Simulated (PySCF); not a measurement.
# C2H7BO: core binding energies at several levels of theory

How much do the core binding energies of C2H7BO (`CBOC`) depend on the level of theory, and what does each level cost?

The runs use PySCF 2.14.0, with density-fitted response routines of our own; the level of theory stands in each step. All values are computed, except where a source is named. Atoms count from 0, in the outputs and in this text.

## Step 1: Starting geometry

11 atoms, charge 0, multiplicity 1; geometry from: GFN2-xTB. The atoms were then displaced at random by about 0.01 Å, so the start is not that level's minimum.

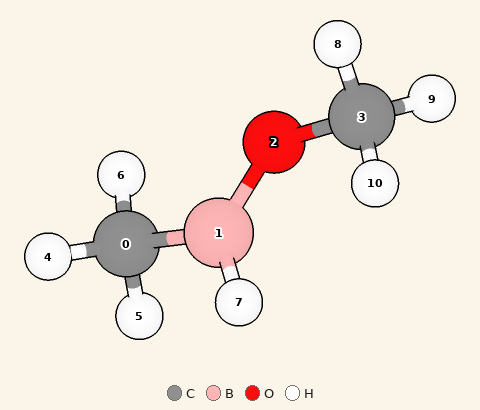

The starting geometry (carbon grey, boron pink, oxygen red, hydrogen white), atoms numbered.

## Step 2: Relaxing the molecule at PBE0-D3(BJ)/def2-SVP

The job: settings as JSON, then the geometry in Å.

```
{"job": {"xc": "PBE0", "basis": "def2-SVP", "d3": "d3bj", "grid": 1, "shake": 0.01, "kind": "geom"}, "charge": 0, "multiplicity": 1}
C     -1.884780    -0.084550    -0.041300
B     -0.352800    -0.173440    -0.314510
O      0.453450     0.214520     0.649880
C      1.907750     0.184010     0.585650
H     -2.378930    -1.044480    -0.116000
H     -2.392520     0.565050    -0.800260
H     -2.119820     0.358720     0.930540
H      0.086050    -0.579170    -1.346880
H      2.248210    -0.471770     1.395420
H      2.256090     1.187860     0.770050
H      2.215410    -0.182580    -0.373460
```

Launch:

```sh
$ OMP_NUM_THREADS=1 python probes_run.py task.json out
```

One launch serves the whole session: the jobs run in the order shown.

What it wrote:

```text
step   0  E = -180.18618882  max force = 0.044696
step   1  E = -180.19024525  max force = 0.008966
step   2  E = -180.19069926  max force = 0.008397
step   3  E = -180.19096943  max force = 0.003455
step   4  E = -180.19113487  max force = 0.001355
step   5  E = -180.19114479  max force = 0.000346
optimisation converged
```

Wall time 24 s (1 thread of Arm Neoverse N1, shared host); peak memory 0.38 GiB.

Relaxation path:

```csv
step,energy from step 0 (eV),largest force component (eV/Å)
0,0.0000,2.2984
1,-0.1104,0.4611
2,-0.1227,0.4318
3,-0.1301,0.1777
4,-0.1346,0.0697
5,-0.1349,0.0178
```

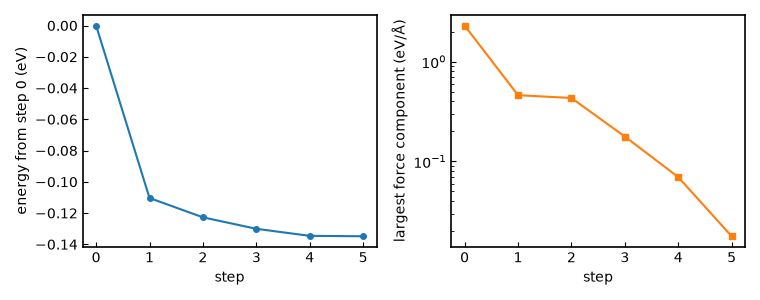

Energy and largest force along the relaxation.

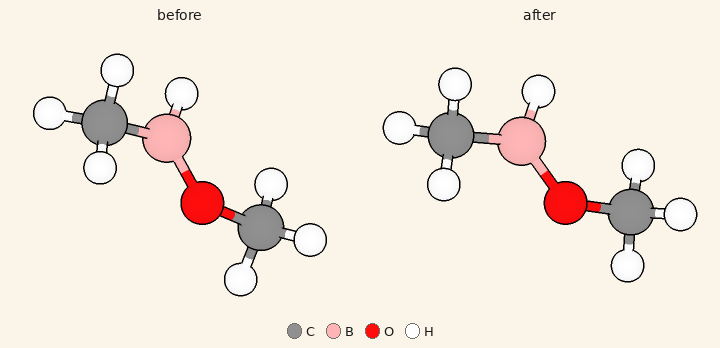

The geometry before (left) and after (right).

Distances of close pairs at the start and the end, largest changes first:

```csv
bond,before (Å),after (Å),change (Å)
O2–C3,1.456,1.403,-0.053
B1–O2,1.316,1.347,+0.032
C3–H10,1.072,1.103,+0.031
B1–H7,1.193,1.221,+0.028
C3–H9,1.078,1.102,+0.023
C0–H4,1.082,1.103,+0.021
C0–H5,1.121,1.104,-0.017
C0–B1,1.559,1.565,+0.006
```

The next job starts from the end point, and lists it.

```csv
at the end point,value
point group (found at 0.08 Å tolerance),C1
"rotational constants (GHz, main isotopes)","36.105, 3.846, 3.634"
dipole moment (D),1.11
```

## Step 3: Core-electron binding energies: SCAN, X2C

The job: settings as JSON, then the geometry in Å.

```
{"job": {"kind": "xps"}, "charge": 0, "multiplicity": 1}
C     -1.884579    -0.343066     0.200239
B     -0.384019    -0.215085    -0.224104
O      0.516232     0.268587     0.653801
C      1.873910     0.446299     0.347467
H     -2.222713    -1.388674     0.102480
H     -2.518962     0.238001    -0.491266
H     -2.074014    -0.001077     1.227973
H      0.005282    -0.539148    -1.334568
H      2.489109    -0.073247     1.098152
H      2.123110     1.518641     0.384315
H      2.121153     0.056401    -0.654044
```

With the program's defaults for keys left out, this is: delta-SCF UKS SCAN, pcX-2 on the ionised atom, pcseg-1 elsewhere, spin-free X2C.

What it wrote:

```text
ground state, core basis on atom 0 (C), 122 functions
  cycle   1  E = -180.43140921  |g| = 6.23e-01
  cycle   2  E = -180.26633541  |g| = 1.09e+00
  cycle   3  E = -180.50915154  |g| = 1.90e-01
  cycle   4  E = -180.51678418  |g| = 3.90e-02
  cycle   5  E = -180.51714177  |g| = 7.53e-03
  cycle   6  E = -180.51715393  |g| = 3.21e-03
  cycle   7  E = -180.51715644  |g| = 9.72e-04
  cycle   8  E = -180.51715776  |g| = 2.90e-04
  E(ground) = -180.52498617 Eh
hole in C 1s of atom 0
  cycle   1  E = -169.30819933  |g| = 1.50e+00
  cycle   2  E = -168.86484057  |g| = 1.65e+00
  cycle   3  E = -169.81484454  |g| = 3.47e-01
  cycle   4  E = -169.82164475  |g| = 3.18e-01
  cycle   5  E = -169.86115105  |g| = 4.23e-02
  cycle   6  E = -169.86175125  |g| = 1.06e-02
  cycle   7  E = -169.86178996  |g| = 6.27e-03
  cycle   8  E = -169.86181114  |g| = 1.09e-03
  cycle   9  E = -169.86181231  |g| = 5.15e-04
  cycle  10  E = -169.86181306  |g| = 1.98e-04
  E(ion) = -169.86788562 Eh   <S^2> = 0.7658   hole on atom = 1.000   binding energy = 289.994 eV
ground state, core basis on atom 1 (B), 122 functions
  cycle   1  E = -180.51308503  |g| = 5.04e-02
  cycle   2  E = -180.51296508  |g| = 3.51e-02
  cycle   3  E = -180.51314573  |g| = 2.36e-02
  cycle   4  E = -180.51325030  |g| = 7.77e-03
  cycle   5  E = -180.51326341  |g| = 7.70e-04
  cycle   6  E = -180.51326389  |g| = 1.92e-04
  E(ground) = -180.52241658 Eh
hole in B 1s of atom 1
  cycle   1  E = -172.90301970  |g| = 1.16e+00
  cycle   2  E = -171.61303988  |g| = 1.83e+00
  cycle   3  E = -173.17231194  |g| = 4.82e-01
  cycle   4  E = -173.23904045  |g| = 3.80e-01
  cycle   5  E = -173.29434852  |g| = 1.19e-01
  cycle   6  E = -173.29990051  |g| = 2.90e-02
  cycle   7  E = -173.30028571  |g| = 8.26e-03
  cycle   8  E = -173.30034349  |g| = 3.79e-03
  cycle   9  E = -173.30035752  |g| = 2.46e-03
  cycle  10  E = -173.30036492  |g| = 1.23e-03
  cycle  11  E = -173.30036821  |g| = 3.03e-04
  E(ion) = -173.30891509 Eh   <S^2> = 0.7909   hole on atom = 1.000   binding energy = 196.289 eV
ground state, core basis on atom 2 (O), 122 functions
  cycle   1  E = -180.54732262  |g| = 1.04e-01
  cycle   2  E = -180.54583839  |g| = 1.05e-01
  cycle   3  E = -180.54721449  |g| = 5.72e-02
  cycle   4  E = -180.54777995  |g| = 3.23e-03
  cycle   5  E = -180.54778226  |g| = 7.69e-04
  cycle   6  E = -180.54778222  |g| = 9.90e-05
  E(ground) = -180.55366806 Eh
hole in O 1s of atom 2
  cycle   1  E = -159.92751200  |g| = 2.23e+00
  cycle   2  E = -159.47017185  |g| = 2.21e+00
  cycle   3  E = -160.70149886  |g| = 3.96e-01
  cycle   4  E = -160.74244955  |g| = 1.10e-01
  cycle   5  E = -160.74795222  |g| = 4.15e-02
  cycle   6  E = -160.74885878  |g| = 6.93e-03
  cycle   7  E = -160.74887790  |g| = 2.07e-03
  cycle   8  E = -160.74887965  |g| = 8.77e-04
  cycle   9  E = -160.74888032  |g| = 1.79e-04
  E(ion) = -160.75470385 Eh   <S^2> = 0.7615   hole on atom = 1.000   binding energy = 538.757 eV
ground state, core basis on atom 3 (C), 122 functions
  cycle   1  E = -180.51869338  |g| = 9.58e-02
  cycle   2  E = -180.51525570  |g| = 1.56e-01
  cycle   3  E = -180.51975526  |g| = 1.89e-02
  cycle   4  E = -180.51982083  |g| = 2.91e-03
  cycle   5  E = -180.51982334  |g| = 6.71e-04
  cycle   6  E = -180.51982376  |g| = 7.72e-05
  E(ground) = -180.52719288 Eh
hole in C 1s of atom 3
  cycle   1  E = -169.22334384  |g| = 1.49e+00
  cycle   2  E = -167.68228380  |g| = 2.24e+00
  cycle   3  E = -169.60445520  |g| = 5.99e-01
  cycle   4  E = -169.70959194  |g| = 3.98e-01
  cycle   5  E = -169.76602788  |g| = 1.13e-01
  cycle   6  E = -169.77030795  |g| = 3.59e-02
  cycle   7  E = -169.77095323  |g| = 7.09e-03
  cycle   8  E = -169.77098691  |g| = 3.34e-03
  cycle   9  E = -169.77099669  |g| = 1.69e-03
  cycle  10  E = -169.77100027  |g| = 6.10e-04
  cycle  11  E = -169.77099957  |g| = 1.51e-04
  E(ion) = -169.77812875 Eh   <S^2> = 0.7732   hole on atom = 1.000   binding energy = 292.497 eV
```

Run time: 30 s. Hardware: 1 thread of Arm Neoverse N1, shared host; peak memory 0.4 GiB.

Binding energies by hole, beside the orbital energy of the ground state; the difference holds orbital relaxation and, for a density functional, its self-interaction error:

```csv
hole,stands for,environment,ΔSCF (eV),−ε (eV),⟨S²⟩
C1s on C0,C0,methyl carbon bonded to B,289.99,272.7,0.766
B1s on B1,B1,"boron bonded to C, O, H",196.29,180.2,0.791
O1s on O2,O2,"oxygen bonded to C, B",538.76,517.1,0.761
C1s on C3,C3,methyl carbon bonded to O,292.50,275.0,0.773
```

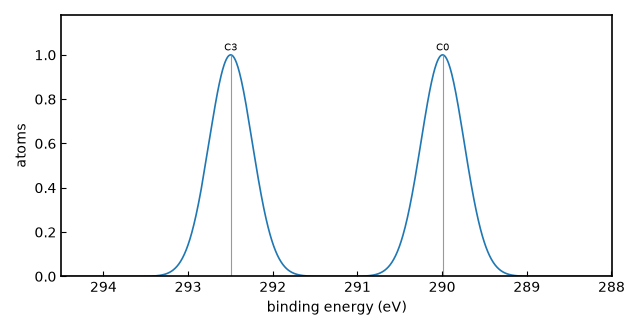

The C1s photoelectron lines, weighted by the number of atoms. Lines are broadened to a width of 0.60 eV (Gaussian).

## Step 4: Core holes by ΔSCF: B3LYP, X2C

Settings changed since step 3:

```diff
@@ -1,2 +1,2 @@
-{"job": {"kind": "xps"}, "charge": 0, "multiplicity": 1}
+{"job": {"kind": "xps", "xc": "B3LYP"}, "charge": 0, "multiplicity": 1}
 C     -1.884579    -0.343066     0.200239
```

With the program's defaults for keys left out, this is: delta-SCF UKS B3LYP, pcX-2 on the ionised atom, pcseg-1 elsewhere, spin-free X2C.

What it wrote:

```text
ground state, core basis on atom 0 (C), 122 functions
  cycle   1  E = -180.54270506  |g| = 6.08e-01
  cycle   2  E = -180.41907674  |g| = 1.00e+00
  cycle   3  E = -180.61732117  |g| = 1.28e-01
  cycle   4  E = -180.62065087  |g| = 3.51e-02
  cycle   5  E = -180.62093550  |g| = 4.53e-03
  cycle   6  E = -180.62094009  |g| = 1.53e-03
  cycle   7  E = -180.62094030  |g| = 2.34e-04
  E(ground) = -180.62084746 Eh
hole in C 1s of atom 0
  cycle   1  E = -169.41381051  |g| = 1.51e+00
  cycle   2  E = -169.07051455  |g| = 1.60e+00
  cycle   3  E = -169.93155468  |g| = 2.68e-01
  cycle   4  E = -169.94587526  |g| = 1.90e-01
  cycle   5  E = -169.95957679  |g| = 2.22e-02
  cycle   6  E = -169.95976982  |g| = 5.11e-03
  cycle   7  E = -169.95978340  |g| = 1.96e-03
  cycle   8  E = -169.95978647  |g| = 5.82e-04
  cycle   9  E = -169.95978658  |g| = 2.27e-04
  E(ion) = -169.95977803 Eh   <S^2> = 0.7591   hole on atom = 1.000   binding energy = 290.102 eV
ground state, core basis on atom 1 (B), 122 functions
  cycle   1  E = -180.61861640  |g| = 3.34e-02
  cycle   2  E = -180.61862877  |g| = 1.22e-02
  cycle   3  E = -180.61863643  |g| = 1.12e-02
  cycle   4  E = -180.61866100  |g| = 2.98e-03
  cycle   5  E = -180.61866285  |g| = 2.06e-04
  E(ground) = -180.61875123 Eh
hole in B 1s of atom 1
  cycle   1  E = -172.99069139  |g| = 1.17e+00
  cycle   2  E = -172.09293885  |g| = 1.66e+00
  cycle   3  E = -173.29212009  |g| = 4.52e-01
  cycle   4  E = -173.35491138  |g| = 3.06e-01
  cycle   5  E = -173.39052068  |g| = 6.56e-02
  cycle   6  E = -173.39223845  |g| = 2.09e-02
  cycle   7  E = -173.39245314  |g| = 3.86e-03
  cycle   8  E = -173.39247530  |g| = 1.85e-03
  cycle   9  E = -173.39248526  |g| = 1.25e-03
  cycle  10  E = -173.39248876  |g| = 3.78e-04
  E(ion) = -173.39261583 Eh   <S^2> = 0.7680   hole on atom = 1.000   binding energy = 196.633 eV
ground state, core basis on atom 2 (O), 122 functions
  cycle   1  E = -180.64949272  |g| = 6.83e-02
  cycle   2  E = -180.64927602  |g| = 4.51e-02
  cycle   3  E = -180.64939400  |g| = 3.72e-02
  cycle   4  E = -180.64962358  |g| = 2.51e-03
  cycle   5  E = -180.64962538  |g| = 2.15e-04
  E(ground) = -180.64999189 Eh
hole in O 1s of atom 2
  cycle   1  E = -160.04274368  |g| = 2.24e+00
  cycle   2  E = -159.70529903  |g| = 2.17e+00
  cycle   3  E = -160.83210987  |g| = 3.07e-01
  cycle   4  E = -160.85671318  |g| = 7.31e-02
  cycle   5  E = -160.85883567  |g| = 2.49e-02
  cycle   6  E = -160.85914262  |g| = 2.80e-03
  cycle   7  E = -160.85914543  |g| = 1.22e-03
  cycle   8  E = -160.85914579  |g| = 3.49e-04
  E(ion) = -160.85952505 Eh   <S^2> = 0.7568   hole on atom = 1.000   binding energy = 538.526 eV
ground state, core basis on atom 3 (C), 122 functions
  cycle   1  E = -180.62251787  |g| = 6.53e-02
  cycle   2  E = -180.62158169  |g| = 8.88e-02
  cycle   3  E = -180.62294927  |g| = 1.44e-02
  cycle   4  E = -180.62298264  |g| = 4.87e-03
  cycle   5  E = -180.62298849  |g| = 2.83e-04
  E(ground) = -180.62295542 Eh
hole in C 1s of atom 3
  cycle   1  E = -169.32918120  |g| = 1.50e+00
  cycle   2  E = -168.39958248  |g| = 1.99e+00
  cycle   3  E = -169.80577006  |g| = 3.73e-01
  cycle   4  E = -169.85121292  |g| = 2.09e-01
  cycle   5  E = -169.86891469  |g| = 6.34e-02
  cycle   6  E = -169.87024849  |g| = 1.98e-02
  cycle   7  E = -169.87042558  |g| = 3.18e-03
  cycle   8  E = -169.87043281  |g| = 1.46e-03
  cycle   9  E = -169.87043515  |g| = 5.03e-04
  cycle  10  E = -169.87043521  |g| = 1.25e-04
  E(ion) = -169.87037384 Eh   <S^2> = 0.7614   hole on atom = 1.000   binding energy = 292.593 eV
```

Wall time 30 s (1 thread of Arm Neoverse N1, shared host); peak memory 0.45 GiB.

Binding energies by hole, beside the orbital energy of the ground state; the difference holds orbital relaxation and, for a density functional, its self-interaction error:

```csv
hole,stands for,environment,ΔSCF (eV),−ε (eV),⟨S²⟩
C1s on C0,C0,methyl carbon bonded to B,290.10,276.1,0.759
B1s on B1,B1,"boron bonded to C, O, H",196.63,183.9,0.768
O1s on O2,O2,"oxygen bonded to C, B",538.53,521.3,0.757
C1s on C3,C3,methyl carbon bonded to O,292.59,278.4,0.761
```

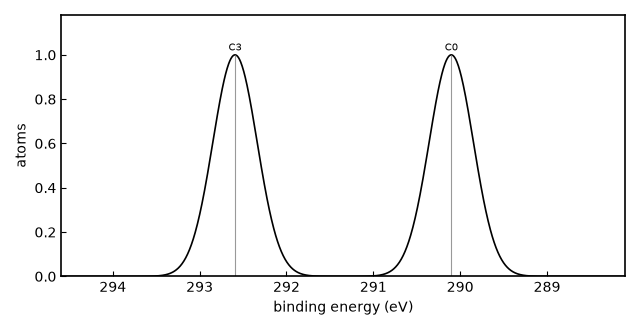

The C1s photoelectron lines, weighted by the number of atoms. Lines are broadened to a width of 0.60 eV (Gaussian).

## Step 5: Core holes by ΔSCF: PBE0, X2C

Settings changed since step 4:

```diff
@@ -1,2 +1,2 @@
-{"job": {"kind": "xps", "xc": "B3LYP"}, "charge": 0, "multiplicity": 1}
+{"job": {"kind": "xps", "xc": "PBE0"}, "charge": 0, "multiplicity": 1}
 C     -1.884579    -0.343066     0.200239
```

With the program's defaults for keys left out, this is: delta-SCF UKS PBE0, pcX-2 on the ionised atom, pcseg-1 elsewhere, spin-free X2C.

What it wrote:

```text
ground state, core basis on atom 0 (C), 122 functions
  cycle   1  E = -180.32399293  |g| = 5.42e-01
  cycle   2  E = -180.25353628  |g| = 8.18e-01
  cycle   3  E = -180.38436368  |g| = 9.89e-02
  cycle   4  E = -180.38629784  |g| = 2.91e-02
  cycle   5  E = -180.38649395  |g| = 3.41e-03
  cycle   6  E = -180.38649599  |g| = 1.15e-03
  cycle   7  E = -180.38649727  |g| = 1.81e-04
  E(ground) = -180.38647169 Eh
hole in C 1s of atom 0
  cycle   1  E = -169.20046728  |g| = 1.51e+00
  cycle   2  E = -168.97558634  |g| = 1.48e+00
  cycle   3  E = -169.72126548  |g| = 2.50e-01
  cycle   4  E = -169.73653091  |g| = 1.56e-01
  cycle   5  E = -169.74578052  |g| = 1.92e-02
  cycle   6  E = -169.74593103  |g| = 4.41e-03
  cycle   7  E = -169.74594231  |g| = 1.95e-03
  cycle   8  E = -169.74594631  |g| = 6.06e-04
  cycle   9  E = -169.74594669  |g| = 1.96e-04
  E(ion) = -169.74598598 Eh   <S^2> = 0.7619   hole on atom = 1.000   binding energy = 289.542 eV
ground state, core basis on atom 1 (B), 122 functions
  cycle   1  E = -180.38411873  |g| = 4.59e-02
  cycle   2  E = -180.38413359  |g| = 1.16e-02
  cycle   3  E = -180.38414141  |g| = 1.05e-02
  cycle   4  E = -180.38416414  |g| = 2.32e-03
  cycle   5  E = -180.38416621  |g| = 2.22e-04
  E(ground) = -180.38429223 Eh
hole in B 1s of atom 1
  cycle   1  E = -172.78235965  |g| = 1.17e+00
  cycle   2  E = -172.09396710  |g| = 1.53e+00
  cycle   3  E = -173.09155807  |g| = 4.35e-01
  cycle   4  E = -173.15474221  |g| = 2.65e-01
  cycle   5  E = -173.18164760  |g| = 5.23e-02
  cycle   6  E = -173.18280522  |g| = 1.71e-02
  cycle   7  E = -173.18297459  |g| = 4.32e-03
  cycle   8  E = -173.18301548  |g| = 2.42e-03
  cycle   9  E = -173.18304140  |g| = 1.44e-03
  cycle  10  E = -173.18304623  |g| = 4.67e-04
  E(ion) = -173.18322009 Eh   <S^2> = 0.7814   hole on atom = 1.000   binding energy = 195.951 eV
ground state, core basis on atom 2 (O), 122 functions
  cycle   1  E = -180.41631228  |g| = 9.11e-02
  cycle   2  E = -180.41615662  |g| = 3.98e-02
  cycle   3  E = -180.41609455  |g| = 4.47e-02
  cycle   4  E = -180.41643190  |g| = 1.71e-03
  cycle   5  E = -180.41643217  |g| = 2.60e-04
  E(ground) = -180.41680851 Eh
hole in O 1s of atom 2
  cycle   1  E = -159.82417013  |g| = 2.24e+00
  cycle   2  E = -159.60202539  |g| = 2.06e+00
  cycle   3  E = -160.61948109  |g| = 2.87e-01
  cycle   4  E = -160.64161772  |g| = 6.28e-02
  cycle   5  E = -160.64316048  |g| = 2.04e-02
  cycle   6  E = -160.64336423  |g| = 2.48e-03
  cycle   7  E = -160.64336770  |g| = 1.12e-03
  cycle   8  E = -160.64336809  |g| = 3.92e-04
  E(ion) = -160.64377134 Eh   <S^2> = 0.7581   hole on atom = 1.000   binding energy = 538.052 eV
ground state, core basis on atom 3 (C), 122 functions
  cycle   1  E = -180.38821497  |g| = 8.11e-02
  cycle   2  E = -180.38722767  |g| = 9.40e-02
  cycle   3  E = -180.38873278  |g| = 2.07e-02
  cycle   4  E = -180.38880955  |g| = 3.71e-03
  cycle   5  E = -180.38881302  |g| = 2.45e-04
  E(ground) = -180.38884201 Eh
hole in C 1s of atom 3
  cycle   1  E = -169.11845728  |g| = 1.50e+00
  cycle   2  E = -168.47394395  |g| = 1.79e+00
  cycle   3  E = -169.61029845  |g| = 3.26e-01
  cycle   4  E = -169.65026395  |g| = 1.30e-01
  cycle   5  E = -169.65784941  |g| = 4.32e-02
  cycle   6  E = -169.65851599  |g| = 1.48e-02
  cycle   7  E = -169.65861087  |g| = 2.85e-03
  cycle   8  E = -169.65861824  |g| = 1.41e-03
  cycle   9  E = -169.65862067  |g| = 5.17e-04
  cycle  10  E = -169.65862082  |g| = 1.17e-04
  E(ion) = -169.65863058 Eh   <S^2> = 0.7650   hole on atom = 1.000   binding energy = 291.984 eV
```

Wall time 30 s (1 thread of Arm Neoverse N1, shared host); peak memory 0.46 GiB.

Binding energies by hole, beside the orbital energy of the ground state; the difference holds orbital relaxation and, for a density functional, its self-interaction error:

```csv
hole,stands for,environment,ΔSCF (eV),−ε (eV),⟨S²⟩
C1s on C0,C0,methyl carbon bonded to B,289.54,277.4,0.762
B1s on B1,B1,"boron bonded to C, O, H",195.95,184.8,0.781
O1s on O2,O2,"oxygen bonded to C, B",538.05,523.5,0.758
C1s on C3,C3,methyl carbon bonded to O,291.98,279.7,0.765
```

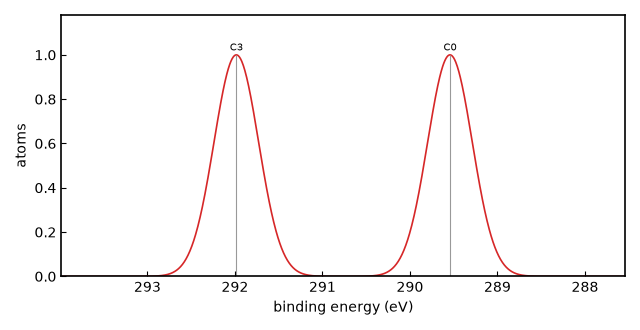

The C1s photoelectron lines, weighted by the number of atoms. Lines are broadened to a width of 0.60 eV (Gaussian).

[end of part 1 of 3]
